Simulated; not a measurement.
# Dielectric response of YN (001) films, part 2 of 4

Aim: the electronic and static ε of rocksalt YN (001) from films of several thicknesses in a field.

Plane-wave DFT, PBEsol, built-in PAW.

So far. Step 2 (Relaxing the slab, 6 atoms, units 3): The gap is 0.24 eV.

## 3. Atoms held, 6 atoms, units 3, field 0.1 V/Å

A sawtooth potential applies the field, turning back in the middle of the vacuum. With the dipole correction the typed value is the field outside the slab. The induced dipole is small, so the SCF threshold is tight.

Input file input.yaml:

```yaml
crystal:
  lattice:
    - [3.45068109, 0.0, 0.0]
    - [0.0, 3.45068109, 0.0]
    - [0.0, 0.0, 22.88]
  atoms:
    - { symbol: "Y", position: [0.5, 0.5, 0.3969446961] }
    - { symbol: "N", position: [0.0, 0.0, 0.398153886] }
    - { symbol: "Y", position: [0.0, 0.0, 0.4999999733] }
    - { symbol: "N", position: [0.5, 0.5, 0.5000000307] }
    - { symbol: "Y", position: [0.5, 0.5, 0.6030553112] }
    - { symbol: "N", position: [0.0, 0.0, 0.6018461028] }
kpoints:
  mp_grid: { grid: [10, 10, 1] }
hamiltonian:
  xc: pbesol
scf:
  occupations: { method: fermi_dirac, width: 0.03 }
  convergence: { dr2_threshold: 1.0e-10 }
efield:
  axis: 3
  dipole_correction: true
  ramp_position: 0.97
  ramp_width: 0.06
  amplitude: 0.1
output:
  write_potential: true
  write_density: true
  volumetric_format: npy
```

Run with:

```console
> dft run input.yaml --threads 4 --pin off --max-ram 12288MiB --backend cpu --events-out ev --progress --plain --runs-dir out
```

Numbers of over 12 decimals in the logs are rounded to 6 here.

The program printed:

```text
[...]
Crystal: 6 atoms, lattice volume = 272.437 Å³
Basis set: ecut = 420 eV, 5297 PW (Γ)
Bands: 30, of which v1, the nominal top of the filled ones, is band 24 counted from 1 (23 counted from 0)
Symmetry: 8 space group operations
k-points: 21 of 100
[...]
SCF iter   1: F=—  HF=-12539.433398 eV  |F-HF|=—  |Δ(HF+E_count)|=         —  Δρ=8.70e-2  dr2=3.59e1  ethr=3.10e-3  p=0.055 e·Å  D=3.66e-2 V/Å  ΔV_dip=-0.84 eV  dr2_dipole=8.26e-4  V_vac-E_F(+/−)=11.01/9.75 eV  ⟨swp⟩=9.0  Hψ=3461  notcnv=0
[...]
SCF iter  15: F=-12530.003557 eV  HF=-12530.003557 eV  |F-HF|=5.09e-11  |Δ(HF+E_count)|=  2.18e-10  Δρ=1.06e-7  dr2=2.71e-11  ethr=1.00e-12  p=0.051 e·Å  D=3.41e-2 V/Å  ΔV_dip=-0.78 eV  dr2_dipole=3.33e-13  V_vac-E_F(+/−)=3.76/2.45 eV  ⟨swp⟩=22.7  Hψ=3353  notcnv=0
SCF 1 converged in 15 iterations: F = -12530.003557 eV  dr2 = 2.71e-11
[...]
SCF converged after 15 iterations
Free energy (F): -12530.003557 eV
[...]
Internal energy: -12530.003401 eV  (E = F + TS)
E sigma→0 (E₀):  -12530.003479 eV
Entropy (-TS):   -0.000155 eV (-0.026 meV/atom)
Fermi energy:    1.778983 eV
Dipole field:    D = 0.034149 V/Å  (p = 0.051414 e·Å, saw-weighted, corrected)
Work function:   not extracted (applied field tilts the vacuum); planar V_es + V_field profile in the machine report
[...]
--- Band table (eV; the first three rows and the last of 21) ---
  k-point 0: bands = [... 20 lower, 1.3181, 1.3181, 1.6487, 1.6487, 1.8879, 2.8556, 3.2481, 3.9438, ... 2 higher]
  k-point 1: bands = [... 20 lower, 0.9122, 1.0822, 1.0993, 1.3705, 2.4900, 3.3072, 3.3572, 4.0013, ... 2 higher]
  k-point 2: bands = [... 20 lower, 0.2688, 0.5543, 0.6193, 0.7842, 3.4916, 3.6732, 4.1466, 4.2559, ... 2 higher]
  k-point 20: bands = [... 20 lower, 0.3254, 1.0186, 1.0186, 1.5097, 2.8293, 2.8293, 4.8012, 4.8012, ... 2 higher]
```

Run time: 13 s. Hardware: 4 threads of Arm Neoverse N1, shared host; peak memory 0.58 GiB.

In the SCF lines HF is the Harris–Foulkes energy and dr2 the Hartree energy of the density residual, in eV; the loop may stop once dr2 is under the threshold and the program's other checks hold. Hψ counts applications of the Hamiltonian.

This step gave:

```
energy at zero smearing : -12530.0035 eV
dipole along the normal : 0.05141 e·Å
```

The dipole is 0.0514 e·Å, and the gap on the mesh 0.239 eV.

## 4. Atoms held, 6 atoms, units 3, field -0.1 V/Å

input.yaml: that of step 3 with these lines changed.

```diff
@@ -24,3 +24,3 @@
   ramp_width: 0.06
-  amplitude: 0.1
+  amplitude: -0.1
 output:
```

The program printed:

```text
[...]
Crystal: 6 atoms, lattice volume = 272.437 Å³
Basis set: ecut = 420 eV, 5297 PW (Γ)
Bands: 30, of which v1, the nominal top of the filled ones, is band 24 counted from 1 (23 counted from 0)
Symmetry: 8 space group operations
k-points: 21 of 100
[...]
k-point 0: bands = [... 20 lower, 1.3181, 1.3181, 1.6487, 1.6487, 1.8879, 2.8556, 3.2481, 3.9438, ... 2 higher]
  k-point 1: bands = [... 20 lower, 0.9122, 1.0822, 1.0993, 1.3705, 2.4900, 3.3072, 3.3572, 4.0013, ... 2 higher]
  k-point 2: bands = [... 20 lower, 0.2688, 0.5543, 0.6193, 0.7842, 3.4916, 3.6732, 4.1466, 4.2559, ... 2 higher]
  k-point 20: bands = [... 20 lower, 0.3254, 1.0186, 1.0186, 1.5097, 2.8293, 2.8293, 4.8012, 4.8012, ... 2 higher]
[key lines of the parts left out:]
SCF converged after 15 iterations
Free energy (F): -12530.003557 eV
Fermi energy:    1.778982 eV
Dipole field:    D = -0.034150 V/Å  (p = -0.051415 e·Å, saw-weighted, corrected)
```

Elapsed: 13 s, on 4 threads; peak memory 0.57 GiB; 49 s of CPU time.

The dipole is -0.0514 e·Å, and the gap on the mesh 0.239 eV.

## 5. Response with the atoms held, 6 atoms, units 3

This step: plane-wave DFT, PBEsol, built-in PAW; response to a field along the normal, atoms held.

The two fields give this film's response with the atoms held: the electronic part.

This step gave:

* equivalent conductor thickness p/(ε₀AE): 7.813 Å
* distance between the outer atoms: 4.716 Å
* thickness: 7.32 Å

Local field over the applied field, running mean. From the potentials at -0.1 and 0.1 V/Å; running mean over 2.44 Å, taken twice. Local field over applied field against z:

| z (Å) | local field over applied field |
| --- | --- |
| 5 | 0.964 |
| 6 | 0.857 |
| 7 | 0.624 |
| 8 | 0.329 |
| 9 | 0.130 |
| 10 | 0.0693 |
| 11 | 0.0743 |
| 12 | 0.0739 |
| 13 | 0.0706 |
| 14 | 0.147 |
| 15 | 0.362 |
| 16 | 0.657 |
| 17 | 0.876 |
| 18 | 0.970 |

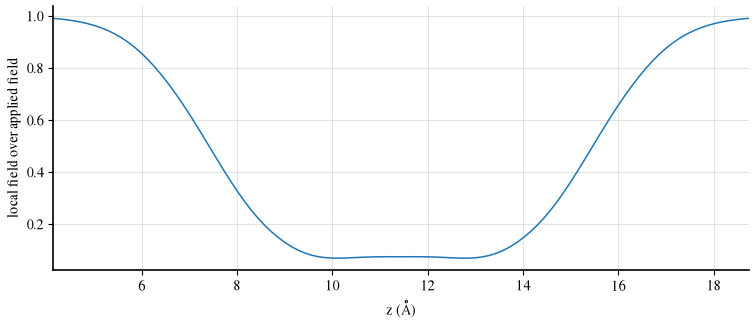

Local field over applied field, plotted against z.

The induced electron density oscillates, so the rows of the table below give means over windows of 2 Å about each position, cut where the curve ends. Its maxima inside the range that stand out by 2 % of the span (Å: e/Å³ per V/Å): 7.7: 0.00321, 9.2: 0.00192, 10.9: 0.00122, 11.6: 2.2e-4, 13.2: 0.00157, 14.2: 8.0e-4. Its minima: 8.7: -8.0e-4, 9.7: -0.00157, 11.3: -2.2e-4, 12.0: -0.00122, 13.7: -0.00192, 15.2: -0.00321.

Electrons, planar mean, per unit field. Induced electron density against z; means over each step:

| z (Å) | induced electron density (e/Å³ per V/Å) |
| --- | --- |
| 6 | 7.3e-4 |
| 8 | 0.00185 |
| 10 | 2.1e-5 |
| 12 | -6.4e-5 |
| 14 | -5.6e-4 |
| 16 | -0.00186 |
| 18 | -1.5e-4 |

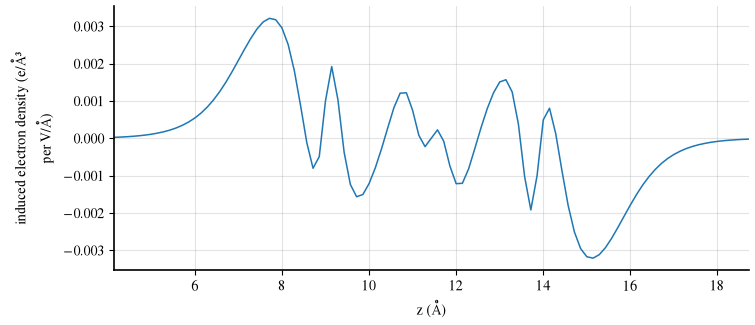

Induced electron density against z.

By hand: between -0.1 and 0.1 V/Å the dipole changes by 0.1028 e·Å, a slope of 0.5141 e·Å²/V. A perfect conductor of thickness t has p = ε₀AEt, so t = 180.95 × 0.5141 / 11.907 = 7.81 Å (e/ε₀ = 180.95 V·Å, A in Å²).

The induced dipole is that of a conductor 7.81 Å thick.

## 6. Field on, atoms free, 6 atoms, field 0.05 V/Å

This step: plane-wave DFT, PBEsol, built-in PAW.

Now the atoms may follow the field. A weak field makes forces of meV/Å to tens of meV/Å, so the force tolerance is set well below the usual one.

input.yaml: that of step 4 with these lines changed.

```diff
@@ -24,3 +24,6 @@
   ramp_width: 0.06
-  amplitude: -0.1
+  amplitude: 0.05
+relax:
+  f_tol: 0.0006
+  max_steps: 70
 output:
```

The program printed:

```text
[...]
Crystal: 6 atoms, lattice volume = 272.437 Å³
Basis set: ecut = 420 eV, 5297 PW (Γ), exchange–correlation on 48×48×320 points (8 copies of the dense FFT grid, shifted against one another)
Bands: 30, of which v1, the nominal top of the filled ones, is band 24 counted from 1 (23 counted from 0)
Symmetry: 8 space group operations
k-points: 21 of 100
[...]
SCF iter   1: F=—  HF=-12539.431760 eV  |F-HF|=—  |Δ(HF+E_count)|=         —  Δρ=8.70e-2  dr2=3.59e1  ethr=3.10e-3  p=0.028 e·Å  D=1.83e-2 V/Å  ΔV_dip=-0.42 eV  dr2_dipole=2.06e-4  V_vac-E_F(+/−)=10.71/10.08 eV  ⟨swp⟩=9.0  Hψ=3482  notcnv=0
[...]
SCF iter  15: F=-12530.001599 eV  HF=-12530.001599 eV  |F-HF|=2.36e-11  |Δ(HF+E_count)|=  1.58e-10  Δρ=7.57e-8  dr2=3.70e-11  ethr=1.00e-12  p=0.026 e·Å  D=1.71e-2 V/Å  ΔV_dip=-0.39 eV  dr2_dipole=9.81e-13  V_vac-E_F(+/−)=3.45/2.79 eV  ⟨swp⟩=7.1  Hψ=3215  notcnv=0
SCF 1 converged in 15 iterations: F = -12530.001599 eV  dr2 = 3.70e-11
[...]
relax step   1: F+E_penalty+E_count = -12530.00159941 eV  Δ(F+E_penalty+E_count) = +0.000e0 eV  max|allowed force component| = 1.874e-2 eV/Å  Δτ_max = 0.0000 Å  (15 SCF iters, accepted)
[...]
SCF iter   9: F=-12530.001394 eV  HF=-12530.001394 eV  |F-HF|=3.46e-11  |Δ(HF+E_count)|=  3.35e-10  Δρ=1.80e-7  dr2=8.31e-11  ethr=1.00e-12  p=0.030 e·Å  D=1.99e-2 V/Å  ΔV_dip=-0.45 eV  dr2_dipole=5.59e-12  V_vac-E_F(+/−)=3.42/2.82 eV  ⟨swp⟩=5.9  Hψ=3630  notcnv=0
SCF 2 converged in 9 iterations: F = -12530.001394 eV  dr2 = 8.31e-11
relax step   2: F+E_penalty+E_count = -12530.00139381 eV  Δ(F+E_penalty+E_count) = +2.056e-4 eV  max|allowed force component| = 4.759e-2 eV/Å  Δτ_max = 0.0035 Å  (9 SCF iters, rejected (line search))
SCF iter   1: F=—  HF=-12530.001560 eV  |F-HF|=—  |Δ(HF+E_count)|=         —  Δρ=1.28e-4  dr2=1.59e-4  ethr=7.90e-6  p=0.030 e·Å  D=1.99e-2 V/Å  ΔV_dip=-0.45 eV  dr2_dipole=7.40e-5  V_vac-E_F(+/−)=3.42/2.82 eV  ⟨swp⟩=2.2  Hψ=1200  notcnv=0  defer=33
[...]
SCF iter   9: F=-12530.001640 eV  HF=-12530.001640 eV  |F-HF|=1.09e-11  |Δ(HF+E_count)|=  4.91e-11  Δρ=6.81e-8  dr2=1.14e-11  ethr=1.00e-12  p=0.027 e·Å  D=1.82e-2 V/Å  ΔV_dip=-0.42 eV  dr2_dipole=9.43e-13  V_vac-E_F(+/−)=3.43/2.81 eV  ⟨swp⟩=5.1  Hψ=3199  notcnv=0
SCF 3 converged in 9 iterations: F = -12530.001640 eV  dr2 = 1.14e-11
relax step   3: F+E_penalty+E_count = -12530.00163996 eV  Δ(F+E_penalty+E_count) = -4.056e-5 eV  max|allowed force component| = 5.619e-3 eV/Å  Δτ_max = 0.0011 Å  (9 SCF iters, accepted)
[...]
relax step   4: F+E_penalty+E_count = -12530.00164103 eV  Δ(F+E_penalty+E_count) = -1.067e-6 eV  max|allowed force component| = 7.035e-4 eV/Å  Δτ_max = 0.0003 Å  (7 SCF iters, accepted)
SCF iter   1: F=—  HF=-12530.001591 eV  |F-HF|=—  |Δ(HF+E_count)|=         —  Δρ=1.74e-6  dr2=1.14e-8  ethr=6.03e-10  p=0.027 e·Å  D=1.82e-2 V/Å  ΔV_dip=-0.42 eV  dr2_dipole=3.39e-10  V_vac-E_F(+/−)=3.43/2.81 eV  ⟨swp⟩=2.8  Hψ=1626  notcnv=0  defer=33
[...]
SCF iter   5: F=-12530.001641 eV  HF=-12530.001641 eV  |F-HF|=7.28e-12  |Δ(HF+E_count)|=  1.82e-11  Δρ=1.81e-7  dr2=4.77e-11  ethr=1.00e-12  p=0.027 e·Å  D=1.82e-2 V/Å  ΔV_dip=-0.42 eV  dr2_dipole=3.39e-13  V_vac-E_F(+/−)=3.44/2.81 eV  ⟨swp⟩=7.0  Hψ=3281  notcnv=0
SCF 5 converged in 5 iterations: F = -12530.001641 eV  dr2 = 4.77e-11
relax step   5: F+E_penalty+E_count = -12530.00164105 eV  Δ(F+E_penalty+E_count) = -2.206e-8 eV  max|allowed force component| = 1.194e-4 eV/Å  Δτ_max = 0.0000 Å  (5 SCF iters, accepted)
NSCF: frozen V_eff on 21 k-points
the search or the solves at the SCF's close seem to have found levels that the self-consistency loop had missed (the run counts 3). By its estimate they hold under 1e-12 electrons; where the run keeps them, the occupations were computed again with them
[...]
SCF converged after 5 iterations
Free energy (F): -12530.001641 eV
[...]
Internal energy: -12530.001488 eV  (E = F + TS)
E sigma→0 (E₀):  -12530.001564 eV
Entropy (-TS):   -0.000153 eV (-0.026 meV/atom)
Fermi energy:    1.779921 eV
Dipole field:    D = 0.018175 V/Å  (p = 0.027363 e·Å, saw-weighted, corrected)
Work function:   not extracted (applied field tilts the vacuum); planar V_es + V_field profile in the machine report
[...]
--- Forces (eV/Å), atoms counted from 1 ---
  atom   1  Y      0.00000000     0.00000000     0.00002769
  atom   2  N     -0.00000000     0.00000000     0.00000088
  atom   3  Y     -0.00000000     0.00000000     0.00006146
  atom   4  N      0.00000000     0.00000000    -0.00011962
  atom   5  Y      0.00000000     0.00000000     0.00002897
  atom   6  N     -0.00000000     0.00000000    -0.00000062
  max |Σ_I F_I| component: 1.24e-6 eV/Å
--- Band table (eV; the first three rows and the last of 21) ---
  k-point 0: bands = [... 20 lower, 1.3202, 1.3202, 1.6492, 1.6492, 1.8893, 2.8568, 3.2699, 3.9395, ... 2 higher]
  k-point 1: bands = [... 20 lower, 0.9143, 1.0845, 1.0995, 1.3708, 2.4915, 3.3084, 3.3802, 3.9938, ... 2 higher]
  k-point 2: bands = [... 20 lower, 0.2701, 0.5569, 0.6199, 0.7842, 3.4945, 3.6981, 4.1356, 4.2537, ... 2 higher]
  k-point 20: bands = [... 20 lower, 0.3270, 1.0197, 1.0197, 1.5106, 2.8306, 2.8306, 4.8023, 4.8023, ... 2 higher]
--- Relaxed structure (5 steps of the walk, 4 accepted, 0 SCFs on fresh bases) ---
  F+E_penalty+E_count = -12530.00164105 eV   max|allowed force component| = 1.194e-4 eV/Å
  atoms:
    - { symbol: Y, position: [0.5, 0.5, 0.396985] }
    - { symbol: N, position: [0, 0.0, 0.398112] }
    - { symbol: Y, position: [0, 0.0, 0.500019] }
    - { symbol: N, position: [0.5, 0.5, 0.499983] }
    - { symbol: Y, position: [0.5, 0.5, 0.603096] }
    - { symbol: N, position: [0, 0.0, 0.601805] }
```

The job ended after 32 s (4 threads; peak memory 0.56 GiB; 2 min of CPU time).

No atom moved by 0.005 Å in the relaxation.

This step gave:

```
energy at zero smearing : -12530.0016 eV
dipole along the normal : 0.02736 e·Å
```

The relaxation took 5 steps and lowered the energy by 4.2e-5 eV; the largest force on the free atoms ends at 1.2e-4 eV/Å.

The dipole is 0.0274 e·Å, and the gap on the mesh 0.240 eV.

## 7. Field on, atoms free, 6 atoms, field -0.05 V/Å

The opposite sign, again from the field-free geometry; the difference of the two cancels what relaxes without a field.

input.yaml: that of step 6 with these lines changed.

```diff
@@ -24,3 +24,3 @@
   ramp_width: 0.06
-  amplitude: 0.05
+  amplitude: -0.05
 relax:
```

The program printed:

```text
[...]
Crystal: 6 atoms, lattice volume = 272.437 Å³
Basis set: ecut = 420 eV, 5297 PW (Γ), exchange–correlation on 48×48×320 points (8 copies of the dense FFT grid, shifted against one another)
Bands: 30, of which v1, the nominal top of the filled ones, is band 24 counted from 1 (23 counted from 0)
Symmetry: 8 space group operations
k-points: 21 of 100
[...]
--- Relaxed structure (5 steps of the walk, 4 accepted, 0 SCFs on fresh bases) ---
  F+E_penalty+E_count = -12530.00164105 eV   max|allowed force component| = 1.168e-4 eV/Å
  atoms:
    - { symbol: Y, position: [0.5, 0.5, 0.396904] }
    - { symbol: N, position: [0, 0.0, 0.398195] }
    - { symbol: Y, position: [0, 0.0, 0.499981] }
    - { symbol: N, position: [0.5, 0.5, 0.500017] }
    - { symbol: Y, position: [0.5, 0.5, 0.603015] }
    - { symbol: N, position: [0, 0.0, 0.601888] }
[key lines of the parts left out:]
SCF converged after 5 iterations
Free energy (F): -12530.001641 eV
Fermi energy:    1.779921 eV
Dipole field:    D = -0.018174 V/Å  (p = -0.027363 e·Å, saw-weighted, corrected)
```

Wall time 33 s (4 threads); peak memory 0.56 GiB.

Hardly anything moved in the relaxation; the energy changed by under 0.2 meV an atom.

The relaxation took 5 steps and lowered the energy by 4.2e-5 eV; the largest force on the free atoms ends at 1.2e-4 eV/Å.

The dipole is -0.0274 e·Å, and the gap on the mesh 0.240 eV.

## 8. Response with the atoms relaxed, 6 atoms, units 3

This step: plane-wave DFT, PBEsol, built-in PAW; response to a field along the normal, atoms relaxed.

The two relaxed runs give the static response.

Numbers from this step:

```yaml
equivalent_conductor_thickness_p_eps_0ae: 8.317 Å
```

Local field over the applied field, running mean. From the potentials at -0.05 and 0.05 V/Å; running mean over 2.44 Å, taken twice. The local field over applied field by z:

| z (Å) | local field over applied field |
| --- | --- |
| 6 | 0.879 |
| 8 | 0.278 |
| 10 | -0.0200 |
| 12 | 0.0304 |
| 14 | 0.0437 |
| 16 | 0.671 |
| 18 | 0.974 |

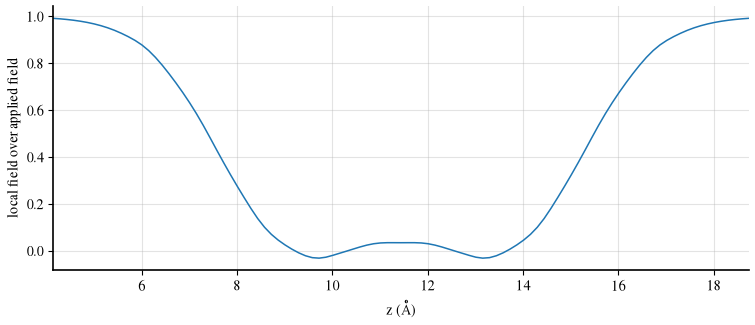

Local field over applied field against z.

The induced dipole is that of a conductor 8.32 Å thick.

## 9. Relaxing the slab, 10 atoms, units 5

This step: plane-wave DFT, PBEsol, built-in PAW.

System of this step: YN (001), 5 units. The cell holds 10 atoms: 5 Y and 5 N. Cell: a = 3.451 Å, b = 3.451 Å, c = 27.760 Å, α = 90.0°, β = 90.0°, γ = 90.0°. It derives from YN (rocksalt YN). Vacuum lies along c.

The next thickness, treated alike, so that differences show the interior and the faces cancel.

Input file input.yaml:

```yaml
crystal:
  lattice:
    - [3.45068109, 0.0, 0.0]
    - [0.0, 3.45068109, 0.0]
    - [0.0, 0.0, 27.76]
  atoms:
    - { symbol: "Y", position: [0.5, 0.5, 0.3242074928] }
    - { symbol: "N", position: [0.0, 0.0, 0.3242074928] }
    - { symbol: "Y", position: [0.0, 0.0, 0.4121037464] }
    - { symbol: "N", position: [0.5, 0.5, 0.4121037464] }
    - { symbol: "Y", position: [0.5, 0.5, 0.5] }
    - { symbol: "N", position: [0.0, 0.0, 0.5] }
    - { symbol: "Y", position: [0.0, 0.0, 0.5878962536] }
    - { symbol: "N", position: [0.5, 0.5, 0.5878962536] }
    - { symbol: "Y", position: [0.5, 0.5, 0.6757925072] }
    - { symbol: "N", position: [0.0, 0.0, 0.6757925072] }
kpoints:
  mp_grid: { grid: [10, 10, 1] }
hamiltonian:
  xc: pbesol
scf:
  occupations: { method: fermi_dirac, width: 0.03 }
  convergence: { dr2_threshold: 1.0e-09 }
efield:
  axis: 3
  dipole_correction: true
  ramp_position: 0.97
  ramp_width: 0.06
relax:
  f_tol: 0.003
  max_steps: 100
output:
  eigenvalues: true
  write_potential: true
  write_density: true
  volumetric_format: npy
  elf: true
```

The program printed:

```text
[...]
Crystal: 10 atoms, lattice volume = 330.544 Å³
Basis set: ecut = 420 eV, 6433 PW (Γ), exchange–correlation on 48×48×384 points (8 copies of the dense FFT grid, shifted against one another)
Bands: 50, of which v1, the nominal top of the filled ones, is band 40 counted from 1 (39 counted from 0)
Symmetry: 8 space group operations
k-points: 21 of 100
[...]
- { symbol: N, position: [0, 0.0, 0.329192] }
    - { symbol: Y, position: [0, 0.0, 0.412746] }
    - { symbol: N, position: [0.5, 0.5, 0.411973] }
    - { symbol: Y, position: [0.5, 0.5, 0.500000] }
    - { symbol: N, position: [0, 0.0, 0.500000] }
    - { symbol: Y, position: [0, 0.0, 0.587254] }
    - { symbol: N, position: [0.5, 0.5, 0.588027] }
    - { symbol: Y, position: [0.5, 0.5, 0.672231] }
    - { symbol: N, position: [0, 0.0, 0.670808] }
[key lines of the parts left out:]
SCF converged after 8 iterations
Free energy (F): -20884.511596 eV
Fermi energy:    3.495221 eV
Dipole field:    D = 0.000000 V/Å  (p = 0.000000 e·Å, saw-weighted, corrected)
Work function:   Φ+ = 3.2416 eV   Φ− = 3.2416 eV
```

The job ended after 2.1 min (4 threads; peak memory 0.89 GiB).

Relaxation path:

| step | energy less that of the first step (eV) | largest force component (eV/Å) |
| --- | --- | --- |
| 1 | 0.0000 | 0.5883 |
| 2 | -0.0877 | 0.4405 |
| 3 | -0.0995 | 0.3289 |
| 4 | -0.1113 | 0.0104 |
| 5 | -0.1113 | 0.0094 |
| 6 | -0.1113 | 0.0001 |

Forces are held to the 8 operations that the run works with; a distortion that breaks them can't arise in this run.

The atoms that moved most (Å):

| atom | dx | dy | dz | length |
| --- | --- | --- | --- | --- |
| N2 | 0.000 | 0.000 | 0.138 | 0.138 |
| N10 | 0.000 | 0.000 | -0.138 | 0.138 |
| Y9 | 0.000 | 0.000 | -0.099 | 0.099 |
| Y1 | 0.000 | 0.000 | 0.099 | 0.099 |
| Y3 | 0.000 | 0.000 | 0.018 | 0.018 |
| Y7 | 0.000 | 0.000 | -0.018 | 0.018 |

The relaxed structure:

```cif
data_structure
_symmetry_space_group_name_H-M 'P 1'
_symmetry_Int_Tables_number 1
_cell_length_a 3.4507
_cell_length_b 3.4507
_cell_length_c 27.7600
_cell_angle_alpha 90.000
_cell_angle_beta 90.000
_cell_angle_gamma 90.000
_cell_volume 330.54
loop_
_atom_site_label
_atom_site_type_symbol
_atom_site_fract_x
_atom_site_fract_y
_atom_site_fract_z
_atom_site_occupancy
Y1 Y 0.50000 0.50000 0.32777 1
N2 N 0.00000 0.00000 0.32919 1
Y3 Y 0.00000 0.00000 0.41275 1
N4 N 0.50000 0.50000 0.41197 1
Y5 Y 0.50000 0.50000 0.50000 1
N6 N 0.00000 0.00000 0.50000 1
Y7 Y 0.00000 0.00000 0.58725 1
N8 N 0.50000 0.50000 0.58803 1
Y9 Y 0.50000 0.50000 0.67223 1
N10 N 0.00000 0.00000 0.67081 1
```

The relaxation took 6 steps and lowered the energy by 0.11 eV; the largest force on the free atoms ends at 8.0e-5 eV/Å.

The gap is 0.12 eV.

(Part 2 of 4 ends here.)

[Logs are printed without paths, hosts, clocks, repeated set-up lines and the standing remarks that a program may print on its own settings, such as how far it seeks lower states.]

[Hosts, paths, dates, database ids (printed as entryN), source tags and the programs' standing remarks are cut or masked in the printed files.]

[Maps of the electrostatic potential energy from the program leave out the sawtooth potential of an applied field or a dipole correction, so their vacuum need not be flat; planar profiles and work functions include it.]
